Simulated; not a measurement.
# Cr on the C site in C: how the atoms around it move

Cr on the C site in C, a crystal with space group Fd3̄m: charge state −1, in a supercell of 128 atoms whose total spin moment was set to 1 μB. The atoms were relaxed with PBEsol.

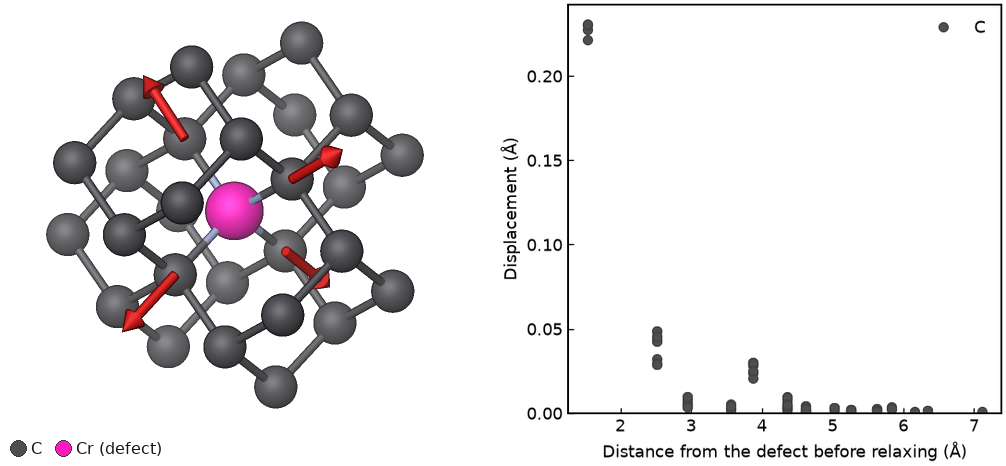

Left: the surroundings of the defect before relaxing, with arrows 6 times as long as the displacements. Right: how far each other atom moves.

The nearest neighbours of the Cr atom are four C. Their distance from it grows from 1.54 to 1.77 Å on average. The largest displacement of another atom is 0.23 Å; beyond 5.0 Å, half the shortest distance between a defect and its periodic image, no atom moves by more than 0.01 Å.

The run (relaxation of atoms, PBEsol, spin-polarised, CrC127, 128 atoms, charge -1, k-mesh 1×1×1, cutoff 420 eV) took 5.5 min on 4 threads of Arm Neoverse V1, shared host.
